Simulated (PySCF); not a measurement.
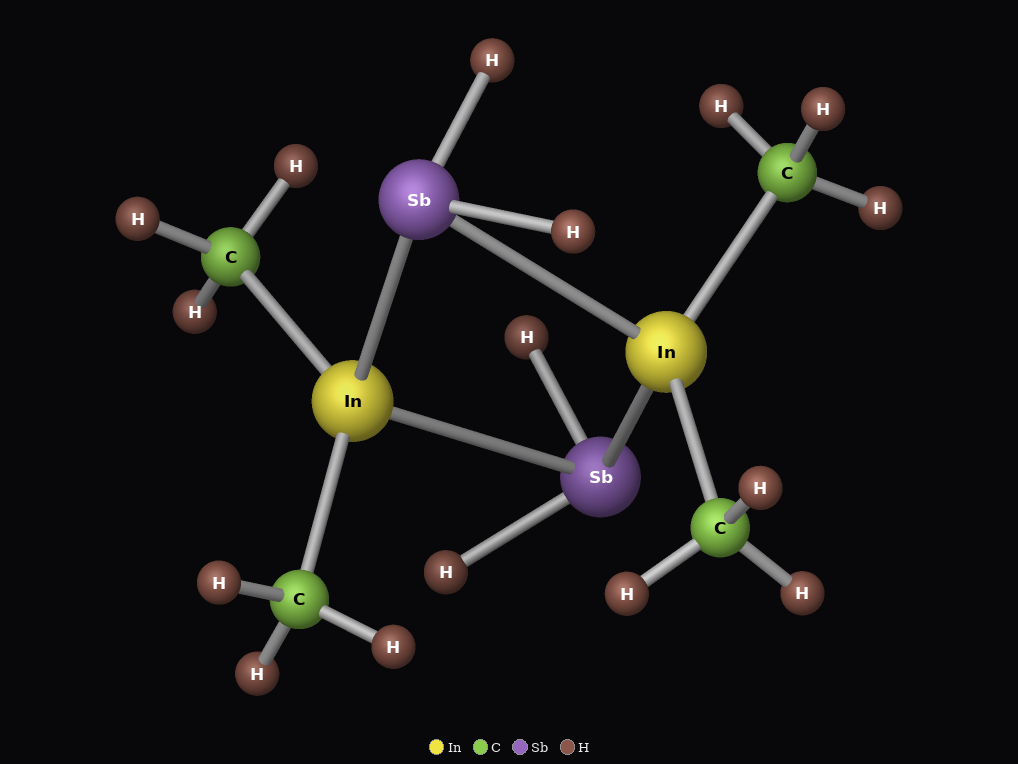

The computed structure is the end point of a PBE0-D3(BJ)/def2-SVP optimisation. No frequency run is at hand to confirm it as a minimum. Level of theory: CAM-B3LYP/def2-SVPD, gas phase, core potentials on In, Sb (PySCF 2.14.0). Excitations: vertical, linear response.

Predict the main results.

The species is C4H16In2Sb2.
- dipole moment: 0.19 D
- HOMO energy (Kohn–Sham orbital): −7.26 eV
- LUMO energy (Kohn–Sham orbital): −0.68 eV
- HOMO–LUMO gap: 6.58 eV
- mean static polarisability: 239.7 bohr³
- lowest vertical singlet excitation: 4.53 eV
- its oscillator strength: 0.672

Run time: the TDDFT CAM-B3LYP/def2-SVPD run behind this (24 atoms in its input) took 2.6 min of wall time on 2 threads of Intel Xeon 6975P-C, with a peak memory of 3 GiB. The host was shared, so the time is rough.
